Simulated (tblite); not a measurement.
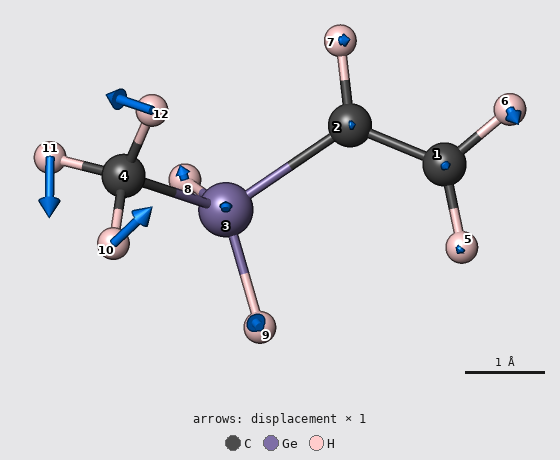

A relaxation of C3H8Ge. The starting structure is drawn; blue arrows show the displacements, at their true length. The two geometries are superimposed by the best rigid fit.

Style: ball-and-stick. Shown at a tilt.

These are results of GFN2-xTB geometry optimisation, gas phase in tblite 0.8.0, not measurements. 

What happened in the run?

Answer. The largest move after the best rigid fit is that of H11, 0.84 Å. By element the largest moves are H 0.84 Å, Ge 0.14 Å, C 0.10 Å. Among the contacts that change: Ge3–H9 1.559 → 1.504 Å, Ge3–H8 1.561 → 1.507 Å, Ge3–C4 1.924 → 1.970 Å, C2–Ge3 1.925 → 1.951 Å. Bond angles that change, for instance: H11–C4–H12 113.1° → 108.2°, Ge3–C4–H11 106.3° → 111.2°, C2–Ge3–H8 104.7° → 109.6°. Among other motions, groups turn about Ge3–C4 by about 50°. After 88 geometry steps the energy has fallen by 4.90 kcal/mol.

Time and hardware: the GFN2-xTB geometry optimisation behind this (12 atoms in its input) took 0.28 s (wall time) on one thread of Intel Xeon Platinum 8488C, with a peak memory of 0.18 GiB. The host was shared with other jobs, which can slow a run.
